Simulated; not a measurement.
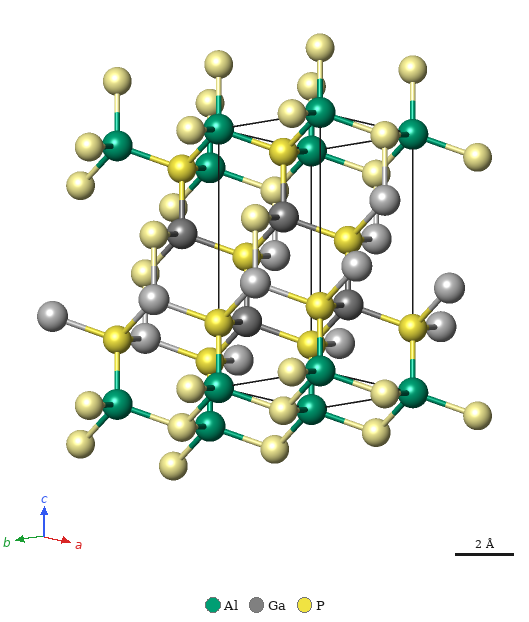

*The structure as given in the input (ball-and-stick view of the cell of the calculation, repeated 1 × 2 × 1, seen at an oblique angle; neighbours outside the cell are drawn fainter).*

AlGa2P3: single-point calculation

- system: AlGa2P3 (P3m1, 6 atoms in the cell)
- method: DFT, PBE, paw_fr, spin-orbit coupling

The structure was made by a generator, so it may or may not be a known phase. The run did not end well.

**The input**
```yaml
crystal:
  lattice:
    - [3.8944463873, 0.0, 0.0]
    - [-1.9472231937, 3.3726895051, 0.0]
    - [0.0, 0.0, 9.537396216]
  atoms:
    - { symbol: Al, position: [0.0, 0.0, 0.9997286427] }
    - { symbol: Ga, position: [0.3333333333, 0.6666666667, 0.6666123732] }
    - { symbol: Ga, position: [0.6666666667, 0.3333333333, 0.3334695591] }
    - { symbol: P, position: [0.3333333333, 0.6666666667, 0.9173291815] }
    - { symbol: P, position: [0.6666666667, 0.3333333333, 0.583270454] }
    - { symbol: P, position: [0.0, 0.0, 0.2495897895] }
basis:
  ecutwfc: "700 eV"
kpoints:
  mp_grid: { grid: [12, 12, 4] }
hamiltonian:
  xc: pbe
  pseudopotentials: { kind: paw_fr }
scf:
  occupations: { method: fixed }
output:
  forces: true
  eigenvalues: true
  stress: true
accuracy: medium
magnetization:
  noncollinear: true
  spin_orbit: true
```

Run as:
```bash
dft run input.yaml --threads 1 --pin off --max-ram 2560MiB --backend cpu --events-out ev --progress --plain --runs-dir out
```

**Output**
```
Engine: dft, x86_64-unknown-linux-gnu
Pseudopotentials: kind: paw_fr
Pseudopotential: Al, paw_fr, valence charge 3, recommended cutoff 420 eV (normal), Al.paw#standard-fr
Pseudopotential: Ga, paw_fr, valence charge 13, recommended cutoff 420 eV (normal), Ga.paw#standard-fr
Pseudopotential: P, paw_fr, valence charge 5, recommended cutoff 420 eV (normal), P.paw#standard-fr
Functional definition: PBE
  parameter kappa = 0.804
  parameter beta = 0.06672455060314922
  exchange = pbe_x(kappa = kappa, mu = beta*pi^2/3)
  correlation = pbe_c(beta = beta)
non-collinear run that drives no moment, with spin-orbit: no starting moment large enough to seed its density (crystal.atoms[].spin), no starting occupations that ask for one, no magnetisation constraint and no magnetic field, so the semilocal B_xc is pinned to zero
Crystal: 6 atoms, lattice volume = 125.271 Å³
Basis set: ecut = 700 eV, 5291 PW (Γ), exchange–correlation on 72×72×180 points (8 copies of the dense FFT grid, shifted against one another)
Bands: 56, of which v1, the nominal top of the filled ones, is band 44 counted from 1 (43 counted from 0)
Symmetry: 6 space group operations + 6 with time reversal
Magnetic group: BNS 156.50 (UNI 1280), of the structure as read, at distance tolerance 5.0e-5 Å
k-points: 69 of 576 (time reversal used)
Projection manifold: j_resolved (fully-relativistic pseudo-atomic orbitals)
Non-local potential: Al, projectors of the file, l = 0: 2, l = 1: 4, l = 2: 2
Non-local potential: Ga, projectors of the file, l = 0: 2, l = 1: 4, l = 2: 6, l = 3: 2
Non-local potential: P, projectors of the file, l = 0: 2, l = 1: 4, l = 2: 4
PAW form: soft (Blöchl's): semilocal exchange-correlation on the pseudo side does not see the compensation charge
PAW one-centre angular grid: Al, 110 points (default); XC on 64 Gauss nodes
PAW one-centre angular grid: Ga, 590 points (default); XC on 64 Gauss nodes
PAW one-centre angular grid: P, 110 points (default); XC on 64 Gauss nodes
Initial density: superposition of atomic densities (chi_scale 0.1, normalization cell, long waves kept (reshape's long-wave potential 0.03 eV rms))
Initial wavefunctions: pseudopotential atomic-orbital guess
Functional: x = pbe(κ = 0.804, μ = 0.2195149727645171), c = pbe(β = 0.06672455060314922)
SCF iter   1: F=—  HF=-10374.282472 eV  |F-HF|=—  |Δ(HF+E_count)|=         —  Δρ=4.30e-2  dr2=2.34e0  dr2_m=0.00e0 (ungated)  ethr=3.10e-3  |M|=0.00e0 ∫|m|=0.00e0 μB  |m|>n=0.0e0 m-floor=0.0e0 τ_xc=0.0e0  β_m=0.30  ⟨swp⟩=6.0  Hψ=17994  notcnv=0  defer=519
preconditioner: auto → Resta (q_TF=auto, 2.292 Å⁻¹)  ε∞=4.0  [insulator: Δε(μ)=1.932 eV  Ē_g=12.812 eV  n_scr=36 (ndim 8)  ℏωp=22.0 eV  f_vac=0.000  ε∞_Penn≈4.0]
spin=Noncollinear: Resta preconditioning applied to the charge; magnetization (m_x, m_y, m_z) channels mix plain (no charge-response kernel on spin).
SCF iter   2: F=—  HF=-10373.966305 eV  |F-HF|=—  |Δ(HF+E_count)|=   3.16e-1  Δρ=3.11e-2  dr2=1.16e0  dr2_m=0.00e0 (ungated)  ethr=3.10e-3  |M|=0.00e0 ∫|m|=0.00e0 μB  |m|>n=0.0e0 m-floor=0.0e0 τ_xc=0.0e0  β_m=0.64  ⟨swp⟩=1.2  Hψ=4516  notcnv=0  defer=483
SCF iter   3: F=—  HF=-10373.724629 eV  |F-HF|=—  |Δ(HF+E_count)|=   2.42e-1  Δρ=4.41e-3  dr2=2.60e-2  dr2_m=0.00e0 (ungated)  ethr=2.63e-3  |M|=0.00e0 ∫|m|=0.00e0 μB  |m|>n=0.0e0 m-floor=0.0e0 τ_xc=0.0e0  β_m=0.71  ⟨swp⟩=2.0  Hψ=5008  notcnv=0  defer=541
SCF iter   4: F=—  HF=-10373.733200 eV  |F-HF|=—  |Δ(HF+E_count)|=   8.57e-3  Δρ=2.09e-3  dr2=5.72e-3  dr2_m=0.00e0 (ungated)  ethr=5.90e-5  |M|=0.00e0 ∫|m|=0.00e0 μB  |m|>n=0.0e0 m-floor=0.0e0 τ_xc=0.0e0  β_m=0.60  ⟨swp⟩=3.1  Hψ=7227  notcnv=0  defer=552
SCF iter   5: F=—  HF=-10373.730806 eV  |F-HF|=—  |Δ(HF+E_count)|=   2.39e-3  Δρ=8.88e-4  dr2=9.27e-4  dr2_m=0.00e0 (ungated)  ethr=1.30e-5  |M|=0.00e0 ∫|m|=0.00e0 μB  |m|>n=0.0e0 m-floor=0.0e0 τ_xc=0.0e0  β_m=0.80  ⟨swp⟩=3.0  Hψ=7048  notcnv=0  defer=552
```

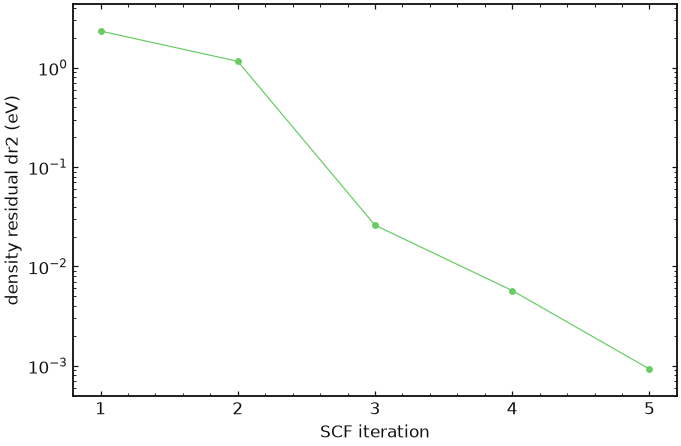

*Convergence of the self-consistent field: density residual dr2 against the SCF iteration.*

The run ended after 5 iterations.

```
Error: SIGTERM received: cancelled by the caller after 5 completed SCF iterations
```

**Outcome**

```csv
quantity,value
outcome,stopped at the time limit
space group (tolerance 0.01 Å),P3m1 (156)
hardware,"1 thread of AMD EPYC (Zen 5), 192 GiB of memory available, shared host"
wall time,46 s
peak memory,1.9 GiB
```

**What went wrong**

Settings chosen away from the usual ones: basis.ecutwfc set to 700 eV (from 420); accuracy set to medium; hamiltonian.pseudopotentials set to {"kind": "paw_fr"}; magnetization set to {"noncollinear": true, "spin_orbit": true}. The run was cut off by its time limit, so the output is incomplete.
